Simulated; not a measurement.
## MgSiH5ClO2: molecular dynamics (part 1 of 3)

System: MgSiH5ClO2.
Method: RKS PBE-D4/6-31G*.

It belongs to a series of runs on one base structure; here: dynamics from the highest image of the converged band. Figures and captions count atoms from 1; the log counts them from 0 in places.

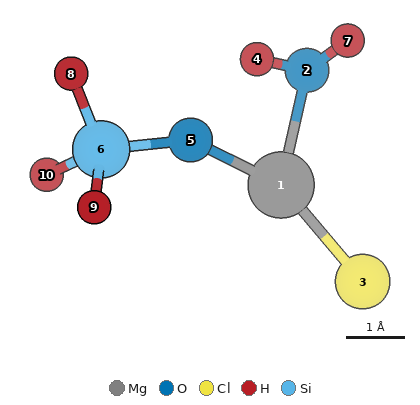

Fig. 1: The starting structure (ball-and-stick view, seen at a tilt; atoms are numbered from 1 in the order of the input). Sticks mark near contacts.

## The input
```yaml
crystal:
  periodic: [false, false, false]
  atoms:
    - { symbol: Mg, position_ang: [-0.950623, -0.689949, -1.130511] }
    - { symbol: O, position_ang: [-0.437512, 1.143394, -1.944614] }
    - { symbol: Cl, position_ang: [-2.106307, -2.248374, -2.207472] }
    - { symbol: H, position_ang: [0.134849, 1.250903, -1.127733] }
    - { symbol: O, position_ang: [0.106926, -0.033252, 0.267211] }
    - { symbol: Si, position_ang: [0.640938, -0.153155, 1.823812] }
    - { symbol: H, position_ang: [0.123794, 1.282739, -2.732292] }
    - { symbol: H, position_ang: [1.728265, 0.856295, 2.089554] }
    - { symbol: H, position_ang: [1.213129, -1.513511, 2.132908] }
    - { symbol: H, position_ang: [-0.453359, 0.104908, 2.829137] }
basis:
  gaussian: { orbitals: "6-31G*" }
hamiltonian:
  xc: pbe
  dispersion: d4
md:
  timestep: 0.5
  n_steps: 200
  ensemble: nve
  temperature: 300.0
  initial_velocities: maxwell_boltzmann
  seed: 7795
```

Run on 2 threads of Intel Xeon @ 2.90GHz (Ice Lake), 16 GiB of memory available, shared host.

Run as:
```bash
dft run input.yaml --threads 2 --pin off --max-ram 3072MiB --backend cpu --events-out ev --progress --plain --runs-dir out
```

## Output
```
Engine: dft, x86_64-unknown-linux-gnu
Functional definition: PBE
  parameter kappa = 0.804
  parameter beta = 0.06672455060314922
  exchange = pbe_x(kappa = kappa, mu = beta*pi^2/3)
  correlation = pbe_c(beta = beta)
1141 factors; their error is unknown
mean field evaluation 1: about -29995.2094 eV, gradient 7.8e1 eV
mean field evaluation 2: about -29918.2018 eV, gradient 1.9e2 eV
mean field evaluation 4: about -30005.9938 eV, gradient 1.7e1 eV
mean field evaluation 8: about -30006.4743 eV, gradient 9.9e-2 eV
mean field evaluation 16: about -30006.3990 eV, gradient 7.2e-5 eV
mean field -30006.39901542 eV, -1102.7148247488 hartree, gradient 7.2e-5 eV, S^2 0.000000; 0 other end points of the search recorded, 0 dependent functions left out
the calculation of the forces begins
reference -30006.39907253 eV, -1102.7148268477 hartree; 32, 32 occupied and 65, 65 virtual orbitals, 1141 factors
md step     0: t =     0.00 fs  T =   300.0 K  F+E_penalty+E_count = -30006.58304033 eV  E_kin = 0.310224 eV  conserved = -30006.27281633 eV  (26 SCF iters)
these checks for a lower state are left out or cut short: starts, cluster_reference, orbital_swaps, neighbouring_geometries, increment
1141 factors; their error is unknown
mean field -30006.39138188 eV, -1102.7145442216 hartree, gradient 1.8e-5 eV, S^2 0.000000; 0 other end points of the search recorded, 0 dependent functions left out
the calculation of the forces begins
reference -30006.39143903 eV, -1102.7145463218 hartree; 32, 32 occupied and 65, 65 virtual orbitals, 1141 factors
md step     1: t =     0.50 fs  T =   292.8 K  F+E_penalty+E_count = -30006.57538254 eV  E_kin = 0.302739 eV  conserved = -30006.27264307 eV  (30 SCF iters, 15 dispersion substeps)
[... from here on the SCF iterations and repeated set-up lines of each step are left out, up to the last step ...]
md step     2: t =     1.00 fs  T =   273.9 K  F+E_penalty+E_count = -30006.55534583 eV  E_kin = 0.283251 eV  conserved = -30006.27209505 eV  (29 SCF iters, 15 dispersion substeps)
md step     3: t =     1.50 fs  T =   251.4 K  F+E_penalty+E_count = -30006.53140214 eV  E_kin = 0.259972 eV  conserved = -30006.27143002 eV  (29 SCF iters, 15 dispersion substeps)
md step     4: t =     2.00 fs  T =   234.6 K  F+E_penalty+E_count = -30006.51361552 eV  E_kin = 0.242559 eV  conserved = -30006.27105606 eV  (28 SCF iters, 15 dispersion substeps)
md step     5: t =     2.50 fs  T =   228.6 K  F+E_penalty+E_count = -30006.50762289 eV  E_kin = 0.236419 eV  conserved = -30006.27120339 eV  (29 SCF iters, 15 dispersion substeps)
md step     6: t =     3.00 fs  T =   231.7 K  F+E_penalty+E_count = -30006.51129309 eV  E_kin = 0.239582 eV  conserved = -30006.27171123 eV  (29 SCF iters, 15 dispersion substeps)
md step     7: t =     3.50 fs  T =   236.8 K  F+E_penalty+E_count = -30006.51703195 eV  E_kin = 0.244839 eV  conserved = -30006.27219337 eV  (29 SCF iters, 15 dispersion substeps)
md step     8: t =     4.00 fs  T =   237.0 K  F+E_penalty+E_count = -30006.51742994 eV  E_kin = 0.245056 eV  conserved = -30006.27237367 eV  (29 SCF iters, 15 dispersion substeps)
md step     9: t =     4.50 fs  T =   229.5 K  F+E_penalty+E_count = -30006.50949919 eV  E_kin = 0.237271 eV  conserved = -30006.27222827 eV  (29 SCF iters, 15 dispersion substeps)
md step    10: t =     5.00 fs  T =   216.0 K  F+E_penalty+E_count = -30006.49525560 eV  E_kin = 0.223357 eV  conserved = -30006.27189861 eV  (30 SCF iters, 15 dispersion substeps)
md step    11: t =     5.50 fs  T =   201.3 K  F+E_penalty+E_count = -30006.47970767 eV  E_kin = 0.208154 eV  conserved = -30006.27155321 eV  (30 SCF iters, 15 dispersion substeps)
md step    12: t =     6.00 fs  T =   190.5 K  F+E_penalty+E_count = -30006.46826028 eV  E_kin = 0.196946 eV  conserved = -30006.27131379 eV  (29 SCF iters, 15 dispersion substeps)
md step    13: t =     6.50 fs  T =   187.1 K  F+E_penalty+E_count = -30006.46473615 eV  E_kin = 0.193493 eV  conserved = -30006.27124297 eV  (29 SCF iters, 15 dispersion substeps)
md step    14: t =     7.00 fs  T =   192.4 K  F+E_penalty+E_count = -30006.47029325 eV  E_kin = 0.198934 eV  conserved = -30006.27135893 eV  (29 SCF iters, 15 dispersion substeps)
md step    15: t =     7.50 fs  T =   204.5 K  F+E_penalty+E_count = -30006.48309934 eV  E_kin = 0.211456 eV  conserved = -30006.27164291 eV  (30 SCF iters, 15 dispersion substeps)
md step    16: t =     8.00 fs  T =   219.1 K  F+E_penalty+E_count = -30006.49865278 eV  E_kin = 0.226617 eV  conserved = -30006.27203529 eV  (30 SCF iters, 15 dispersion substeps)
md step    17: t =     8.50 fs  T =   230.5 K  F+E_penalty+E_count = -30006.51079863 eV  E_kin = 0.238374 eV  conserved = -30006.27242463 eV  (28 SCF iters, 15 dispersion substeps)
md step    18: t =     9.00 fs  T =   233.0 K  F+E_penalty+E_count = -30006.51356149 eV  E_kin = 0.240911 eV  conserved = -30006.27265051 eV  (29 SCF iters, 15 dispersion substeps)
md step    19: t =     9.50 fs  T =   223.5 K  F+E_penalty+E_count = -30006.50365935 eV  E_kin = 0.231104 eV  conserved = -30006.27255567 eV  (29 SCF iters, 15 dispersion substeps)
md step    20: t =    10.00 fs  T =   203.8 K  F+E_penalty+E_count = -30006.48282311 eV  E_kin = 0.210722 eV  conserved = -30006.27210084 eV  (30 SCF iters, 15 dispersion substeps)
md step    21: t =    10.50 fs  T =   180.6 K  F+E_penalty+E_count = -30006.45820030 eV  E_kin = 0.186727 eV  conserved = -30006.27147320 eV  (29 SCF iters, 15 dispersion substeps)
md step    22: t =    11.00 fs  T =   162.8 K  F+E_penalty+E_count = -30006.43939292 eV  E_kin = 0.168361 eV  conserved = -30006.27103210 eV  (29 SCF iters, 15 dispersion substeps)
md step    23: t =    11.50 fs  T =   156.7 K  F+E_penalty+E_count = -30006.43310675 eV  E_kin = 0.162063 eV  conserved = -30006.27104357 eV  (29 SCF iters, 15 dispersion substeps)
md step    24: t =    12.00 fs  T =   162.3 K  F+E_penalty+E_count = -30006.43925370 eV  E_kin = 0.167805 eV  conserved = -30006.27144903 eV  (29 SCF iters, 15 dispersion substeps)
md step    25: t =    12.50 fs  T =   173.9 K  F+E_penalty+E_count = -30006.45175304 eV  E_kin = 0.179812 eV  conserved = -30006.27194073 eV  (27 SCF iters, 15 dispersion substeps)
md step    26: t =    13.00 fs  T =   184.5 K  F+E_penalty+E_count = -30006.46300565 eV  E_kin = 0.190764 eV  conserved = -30006.27224148 eV  (27 SCF iters, 15 dispersion substeps)
md step    27: t =    13.50 fs  T =   189.4 K  F+E_penalty+E_count = -30006.46810427 eV  E_kin = 0.195833 eV  conserved = -30006.27227174 eV  (30 SCF iters, 15 dispersion substeps)
md step    28: t =    14.00 fs  T =   187.7 K  F+E_penalty+E_count = -30006.46623961 eV  E_kin = 0.194130 eV  conserved = -30006.27210930 eV  (29 SCF iters, 15 dispersion substeps)
md step    29: t =    14.50 fs  T =   181.6 K  F+E_penalty+E_count = -30006.45968399 eV  E_kin = 0.187808 eV  conserved = -30006.27187605 eV  (29 SCF iters, 15 dispersion substeps)
md step    30: t =    15.00 fs  T =   174.3 K  F+E_penalty+E_count = -30006.45195723 eV  E_kin = 0.180290 eV  conserved = -30006.27166766 eV  (29 SCF iters, 15 dispersion substeps)
md step    31: t =    15.50 fs  T =   169.0 K  F+E_penalty+E_count = -30006.44628438 eV  E_kin = 0.174743 eV  conserved = -30006.27154090 eV  (29 SCF iters, 15 dispersion substeps)
md step    32: t =    16.00 fs  T =   167.4 K  F+E_penalty+E_count = -30006.44462787 eV  E_kin = 0.173103 eV  conserved = -30006.27152527 eV  (29 SCF iters, 15 dispersion substeps)
md step    33: t =    16.50 fs  T =   169.8 K  F+E_penalty+E_count = -30006.44718075 eV  E_kin = 0.175550 eV  conserved = -30006.27163088 eV  (29 SCF iters, 15 dispersion substeps)
md step    34: t =    17.00 fs  T =   174.4 K  F+E_penalty+E_count = -30006.45222479 eV  E_kin = 0.180382 eV  conserved = -30006.27184282 eV  (29 SCF iters, 15 dispersion substeps)
md step    35: t =    17.50 fs  T =   178.3 K  F+E_penalty+E_count = -30006.45643982 eV  E_kin = 0.184336 eV  conserved = -30006.27210370 eV  (29 SCF iters, 15 dispersion substeps)
md step    36: t =    18.00 fs  T =   177.5 K  F+E_penalty+E_count = -30006.45588722 eV  E_kin = 0.183583 eV  conserved = -30006.27230402 eV  (29 SCF iters, 15 dispersion substeps)
md step    37: t =    18.50 fs  T =   169.7 K  F+E_penalty+E_count = -30006.44776838 eV  E_kin = 0.175465 eV  conserved = -30006.27230293 eV  (28 SCF iters, 15 dispersion substeps)
md step    38: t =    19.00 fs  T =   155.2 K  F+E_penalty+E_count = -30006.43253454 eV  E_kin = 0.160521 eV  conserved = -30006.27201329 eV  (30 SCF iters, 15 dispersion substeps)
md step    39: t =    19.50 fs  T =   138.8 K  F+E_penalty+E_count = -30006.41503831 eV  E_kin = 0.143520 eV  conserved = -30006.27151803 eV  (29 SCF iters, 15 dispersion substeps)
md step    40: t =    20.00 fs  T =   127.6 K  F+E_penalty+E_count = -30006.40305826 eV  E_kin = 0.131957 eV  conserved = -30006.27110168 eV  (29 SCF iters, 15 dispersion substeps)
md step    41: t =    20.50 fs  T =   127.5 K  F+E_penalty+E_count = -30006.40295429 eV  E_kin = 0.131885 eV  conserved = -30006.27106956 eV  (29 SCF iters, 15 dispersion substeps)
md step    42: t =    21.00 fs  T =   139.0 K  F+E_penalty+E_count = -30006.41518845 eV  E_kin = 0.143717 eV  conserved = -30006.27147175 eV  (29 SCF iters, 15 dispersion substeps)
md step    43: t =    21.50 fs  T =   156.2 K  F+E_penalty+E_count = -30006.43361909 eV  E_kin = 0.161575 eV  conserved = -30006.27204432 eV  (29 SCF iters, 15 dispersion substeps)
md step    44: t =    22.00 fs  T =   171.1 K  F+E_penalty+E_count = -30006.44937881 eV  E_kin = 0.176933 eV  conserved = -30006.27244535 eV  (29 SCF iters, 15 dispersion substeps)
md step    45: t =    22.50 fs  T =   177.4 K  F+E_penalty+E_count = -30006.45599890 eV  E_kin = 0.183488 eV  conserved = -30006.27251136 eV  (29 SCF iters, 15 dispersion substeps)
md step    46: t =    23.00 fs  T =   173.8 K  F+E_penalty+E_count = -30006.45205207 eV  E_kin = 0.179753 eV  conserved = -30006.27229861 eV  (29 SCF iters, 15 dispersion substeps)
md step    47: t =    23.50 fs  T =   163.0 K  F+E_penalty+E_count = -30006.44050712 eV  E_kin = 0.168539 eV  conserved = -30006.27196795 eV  (28 SCF iters, 15 dispersion substeps)
md step    48: t =    24.00 fs  T =   149.6 K  F+E_penalty+E_count = -30006.42635985 eV  E_kin = 0.154693 eV  conserved = -30006.27166643 eV  (29 SCF iters, 15 dispersion substeps)
md step    49: t =    24.50 fs  T =   138.1 K  F+E_penalty+E_count = -30006.41432364 eV  E_kin = 0.142846 eV  conserved = -30006.27147728 eV  (29 SCF iters, 15 dispersion substeps)
md step    50: t =    25.00 fs  T =   131.5 K  F+E_penalty+E_count = -30006.40742833 eV  E_kin = 0.136002 eV  conserved = -30006.27142639 eV  (29 SCF iters, 15 dispersion substeps)
md step    51: t =    25.50 fs  T =   130.6 K  F+E_penalty+E_count = -30006.40652260 eV  E_kin = 0.135016 eV  conserved = -30006.27150624 eV  (29 SCF iters, 15 dispersion substeps)
md step    52: t =    26.00 fs  T =   134.1 K  F+E_penalty+E_count = -30006.41035950 eV  E_kin = 0.138669 eV  conserved = -30006.27169049 eV  (29 SCF iters, 15 dispersion substeps)
md step    53: t =    26.50 fs  T =   139.4 K  F+E_penalty+E_count = -30006.41605927 eV  E_kin = 0.144132 eV  conserved = -30006.27192741 eV  (29 SCF iters, 15 dispersion substeps)
md step    54: t =    27.00 fs  T =   143.0 K  F+E_penalty+E_count = -30006.42001471 eV  E_kin = 0.147889 eV  conserved = -30006.27212549 eV  (29 SCF iters, 15 dispersion substeps)
md step    55: t =    27.50 fs  T =   142.4 K  F+E_penalty+E_count = -30006.41939126 eV  E_kin = 0.147230 eV  conserved = -30006.27216162 eV  (30 SCF iters, 15 dispersion substeps)
md step    56: t =    28.00 fs  T =   137.4 K  F+E_penalty+E_count = -30006.41400184 eV  E_kin = 0.142056 eV  conserved = -30006.27194548 eV  (30 SCF iters, 15 dispersion substeps)
md step    57: t =    28.50 fs  T =   131.5 K  F+E_penalty+E_count = -30006.40751471 eV  E_kin = 0.135981 eV  conserved = -30006.27153363 eV  (28 SCF iters, 15 dispersion substeps)
md step    58: t =    29.00 fs  T =   130.8 K  F+E_penalty+E_count = -30006.40639079 eV  E_kin = 0.135214 eV  conserved = -30006.27117650 eV  (29 SCF iters, 15 dispersion substeps)
md step    59: t =    29.50 fs  T =   140.1 K  F+E_penalty+E_count = -30006.41603074 eV  E_kin = 0.144858 eV  conserved = -30006.27117303 eV  (29 SCF iters, 15 dispersion substeps)
md step    60: t =    30.00 fs  T =   159.4 K  F+E_penalty+E_count = -30006.43638714 eV  E_kin = 0.164787 eV  conserved = -30006.27160053 eV  (29 SCF iters, 15 dispersion substeps)
md step    61: t =    30.50 fs  T =   182.4 K  F+E_penalty+E_count = -30006.46088440 eV  E_kin = 0.188668 eV  conserved = -30006.27221677 eV  (29 SCF iters, 15 dispersion substeps)
md step    62: t =    31.00 fs  T =   200.5 K  F+E_penalty+E_count = -30006.47999240 eV  E_kin = 0.207329 eV  conserved = -30006.27266372 eV  (29 SCF iters, 15 dispersion substeps)
md step    63: t =    31.50 fs  T =   206.8 K  F+E_penalty+E_count = -30006.48658206 eV  E_kin = 0.213846 eV  conserved = -30006.27273573 eV  (29 SCF iters, 15 dispersion substeps)
md step    64: t =    32.00 fs  T =   199.9 K  F+E_penalty+E_count = -30006.47917325 eV  E_kin = 0.206714 eV  conserved = -30006.27245926 eV  (29 SCF iters, 15 dispersion substeps)
md step    65: t =    32.50 fs  T =   183.5 K  F+E_penalty+E_count = -30006.46172686 eV  E_kin = 0.189725 eV  conserved = -30006.27200214 eV  (29 SCF iters, 15 dispersion substeps)
md step    66: t =    33.00 fs  T =   164.0 K  F+E_penalty+E_count = -30006.44117276 eV  E_kin = 0.169619 eV  conserved = -30006.27155329 eV  (28 SCF iters, 15 dispersion substeps)
md step    67: t =    33.50 fs  T =   148.2 K  F+E_penalty+E_count = -30006.42447570 eV  E_kin = 0.153226 eV  conserved = -30006.27124952 eV  (29 SCF iters, 15 dispersion substeps)
md step    68: t =    34.00 fs  T =   140.5 K  F+E_penalty+E_count = -30006.41642370 eV  E_kin = 0.145270 eV  conserved = -30006.27115375 eV  (30 SCF iters, 15 dispersion substeps)
md step    69: t =    34.50 fs  T =   142.4 K  F+E_penalty+E_count = -30006.41855574 eV  E_kin = 0.147292 eV  conserved = -30006.27126416 eV  (29 SCF iters, 15 dispersion substeps)
md step    70: t =    35.00 fs  T =   152.4 K  F+E_penalty+E_count = -30006.42914690 eV  E_kin = 0.157615 eV  conserved = -30006.27153188 eV  (30 SCF iters, 15 dispersion substeps)
md step    71: t =    35.50 fs  T =   166.4 K  F+E_penalty+E_count = -30006.44398566 eV  E_kin = 0.172111 eV  conserved = -30006.27187487 eV  (30 SCF iters, 15 dispersion substeps)
md step    72: t =    36.00 fs  T =   179.4 K  F+E_penalty+E_count = -30006.45773018 eV  E_kin = 0.185550 eV  conserved = -30006.27218022 eV  (29 SCF iters, 15 dispersion substeps)
md step    73: t =    36.50 fs  T =   187.1 K  F+E_penalty+E_count = -30006.46575102 eV  E_kin = 0.193437 eV  conserved = -30006.27231358 eV  (29 SCF iters, 15 dispersion substeps)
md step    74: t =    37.00 fs  T =   187.7 K  F+E_penalty+E_count = -30006.46621729 eV  E_kin = 0.194047 eV  conserved = -30006.27217046 eV  (29 SCF iters, 15 dispersion substeps)
md step    75: t =    37.50 fs  T =   183.5 K  F+E_penalty+E_count = -30006.46157950 eV  E_kin = 0.189804 eV  conserved = -30006.27177553 eV  (29 SCF iters, 15 dispersion substeps)
md step    76: t =    38.00 fs  T =   180.5 K  F+E_penalty+E_count = -30006.45800266 eV  E_kin = 0.186654 eV  conserved = -30006.27134904 eV  (29 SCF iters, 15 dispersion substeps)
md step    77: t =    38.50 fs  T =   184.4 K  F+E_penalty+E_count = -30006.46193242 eV  E_kin = 0.190723 eV  conserved = -30006.27120942 eV  (28 SCF iters, 15 dispersion substeps)
md step    78: t =    39.00 fs  T =   197.2 K  F+E_penalty+E_count = -30006.47540109 eV  E_kin = 0.203888 eV  conserved = -30006.27151330 eV  (29 SCF iters, 15 dispersion substeps)
md step    79: t =    39.50 fs  T =   214.4 K  F+E_penalty+E_count = -30006.49379602 eV  E_kin = 0.221701 eV  conserved = -30006.27209473 eV  (29 SCF iters, 15 dispersion substeps)
md step    80: t =    40.00 fs  T =   228.0 K  F+E_penalty+E_count = -30006.50831981 eV  E_kin = 0.235719 eV  conserved = -30006.27260032 eV  (29 SCF iters, 15 dispersion substeps)
md step    81: t =    40.50 fs  T =   230.6 K  F+E_penalty+E_count = -30006.51123196 eV  E_kin = 0.238468 eV  conserved = -30006.27276353 eV  (29 SCF iters, 15 dispersion substeps)
md step    82: t =    41.00 fs  T =   219.9 K  F+E_penalty+E_count = -30006.49994251 eV  E_kin = 0.227403 eV  conserved = -30006.27254000 eV  (29 SCF iters, 15 dispersion substeps)
md step    83: t =    41.50 fs  T =   199.0 K  F+E_penalty+E_count = -30006.47783894 eV  E_kin = 0.205779 eV  conserved = -30006.27205981 eV  (29 SCF iters, 15 dispersion substeps)
md step    84: t =    42.00 fs  T =   174.9 K  F+E_penalty+E_count = -30006.45238247 eV  E_kin = 0.180862 eV  conserved = -30006.27152013 eV  (29 SCF iters, 15 dispersion substeps)
md step    85: t =    42.50 fs  T =   155.6 K  F+E_penalty+E_count = -30006.43204375 eV  E_kin = 0.160938 eV  conserved = -30006.27110575 eV  (29 SCF iters, 15 dispersion substeps)
md step    86: t =    43.00 fs  T =   147.4 K  F+E_penalty+E_count = -30006.42336001 eV  E_kin = 0.152416 eV  conserved = -30006.27094407 eV  (29 SCF iters, 15 dispersion substeps)
```

Timing: the PBE-D4/6-31G* dynamics run behind this (10 atoms in its input) took 5.3 min on 2 threads of Intel Xeon Platinum 8375C (Ice Lake). The machine was shared, and the program was a development build.
